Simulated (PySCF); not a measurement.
## Run report: C4H5FSe, excited-state calculation

The run: excited-state calculation of C4H5FSe, SMILES C[C@@H]1C=C(F)[Se]1. Method and program: TDDFT wB97X-D/def2-SVPD, vertical, gas phase, core orbitals frozen in the response (PySCF 2.14.0).

The geometry comes from this level: GFN2-xTB, normal-mode sample at 600 K. It belongs to a series of runs on one base structure; here: normal-mode sample 3 at 600 K.

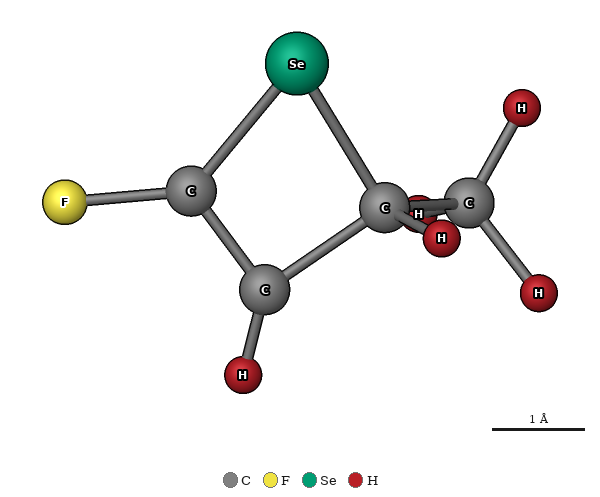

*The structure as given in the input (ball-and-stick view, seen at a tilt).*

Bond lengths as drawn: C–C 1.35 to 1.59 Å, C–F 1.40 Å, C–H 0.99 to 1.27 Å and C–Se 1.86 to 1.90 Å.

### Input file
```
{"job": {"kind": "uv", "xc": "wB97X-D", "basis": "def2-SVPD", "nstates": 5, "ntriplets": 2}, "charge": 0, "multiplicity": 1}
C     -1.342514    -0.593465    -0.317478
C     -0.302075     0.198176     0.443047
C      0.966781     0.808339    -0.304190
C      1.815409    -0.002598     0.359031
F      3.166626    -0.092115    -0.011386
Se     0.763312    -0.737409     1.706987
H     -1.885001    -1.404190     0.371109
H     -0.905155    -1.203403    -1.219876
H     -2.123669     0.305393    -0.745977
H     -0.848334     1.041200     0.924346
H      1.139368     1.354393    -1.112617
```

The first line tells a small driver script what to run in PySCF; the rest is the geometry in Å.

Machine: 1 CPU thread, shared host.

Run as:
```bash
OMP_NUM_THREADS=1 python <driver script> task.json out
```

### Output
```
coarse grid: 45712 points
cycle   1  E = -2656.1630927691  dE = -7.067e-02  |g| = 5.448e-01  |ddm| = 4.424e+00
cycle   2  E = -2656.1476248691  dE =  1.547e-02  |g| = 6.765e-01  |ddm| = 1.225e+00
cycle   3  E = -2656.2299110995  dE = -8.229e-02  |g| = 4.705e-02  |ddm| = 6.906e-01
cycle   4  E = -2656.2304594633  dE = -5.484e-04  |g| = 2.061e-02  |ddm| = 1.015e-01
cycle   5  E = -2656.2305643695  dE = -1.049e-04  |g| = 9.107e-03  |ddm| = 4.019e-02
cycle   6  E = -2656.2305869609  dE = -2.259e-05  |g| = 1.827e-03  |ddm| = 1.791e-02
cycle   7  E = -2656.2305889020  dE = -1.941e-06  |g| = 1.076e-03  |ddm| = 6.034e-03
final grid: 96376 points
cycle   8  E = -2656.2301601286  dE = -1.616e-06  |g| = 1.380e-03  |ddm| = 1.351e-02
cycle   9  E = -2656.2301599556  dE =  1.730e-07  |g| = 1.799e-03  |ddm| = 4.080e-03
cycle  10  E = -2656.2301606542  dE = -6.986e-07  |g| = 9.904e-05  |ddm| = 2.303e-03
cycle  11  E = -2656.2301606635  dE = -9.260e-09  |g| = 6.188e-05  |ddm| = 4.971e-04
cycle  12  E = -2656.2301606654  dE = -1.984e-09  |g| = 1.910e-05  |ddm| = 2.093e-04
cycle  13  E = -2656.2301606657  dE = -2.769e-10  |g| = 6.042e-06  |ddm| = 9.262e-05
```

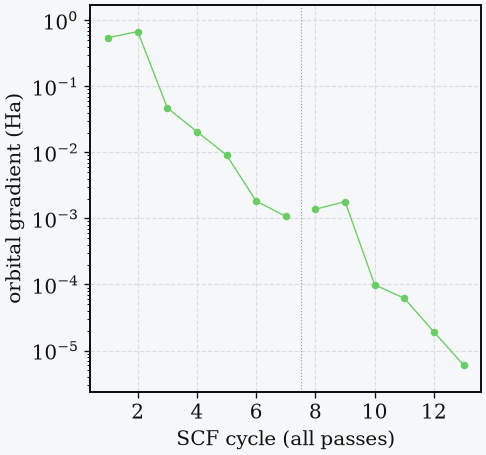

*Convergence of the self-consistent field: orbital gradient against the SCF cycle. The dotted line marks the change from a coarse to the final integration grid.*

The first 7 cycles use a coarse grid, the final grid takes over at cycle 8, and the field converges after 13 cycles in all.

```
converged SCF energy = -2656.2301606657

Static polarisability (au): isotropic 74.394, principal 59.992 78.269 84.922

Singlet excitations
state   eV       nm        f      main configurations
  1   3.8410    322.8   0.00016   H->L 0.93
  2   5.4611    227.0   0.10203   H->L+1 0.94
  3   5.9251    209.3   0.02328   H->L+2 0.77
  4   6.1374    202.0   0.00166   H-1->L 0.90
  5   6.4287    192.9   0.00577   H->L+3 0.80, H->L+8 0.09

Triplet excitations (Tamm-Dancoff, eV): 3.4423 3.7961
```

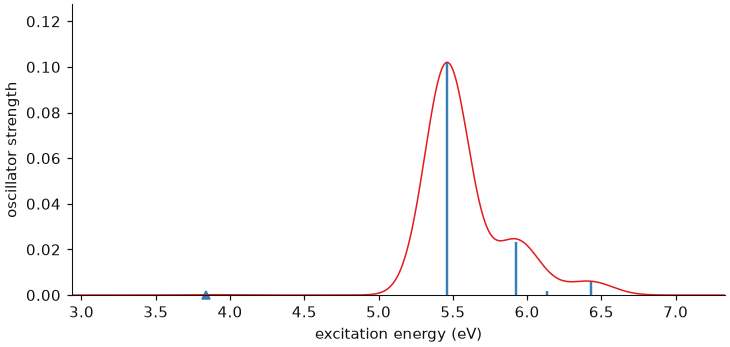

*Computed excitations as sticks (degenerate states added up, dark ones marked on the axis), with a Gaussian envelope of 0.35 eV full width at half maximum, scaled to the tallest.*

Of the 5 states the lowest lies at 3.84 eV (f = 0.000); the strongest line is at 5.46 eV, or 227 nm (f = 0.102).

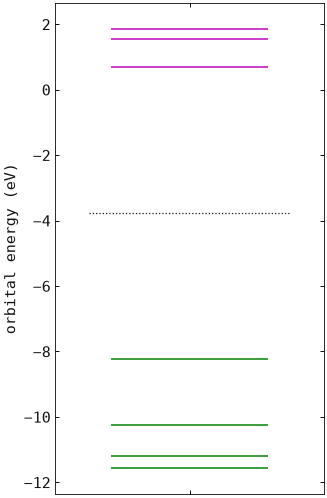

*Orbital energies near the frontier; the dotted line parts filled from empty levels, and levels within 0.02 eV of each other stand side by side.*

Highest filled −8.21 eV, lowest empty 0.70 eV, 8.91 eV apart.

### Summary

| quantity | value |
| --- | --- |
| outcome | converged |
| total energy | −2656.230161 hartree |
| HOMO | −8.21 eV |
| LUMO | 0.70 eV |
| dipole moment | 2.52 D |
| mean polarisability | 74.39 a.u. |
| lowest singlet excitation | 3.84 eV |
| wall time | 46 s |
| peak memory | 0.81 GiB |

Spin–orbit coupling is left out, which matters for the heavy atoms.
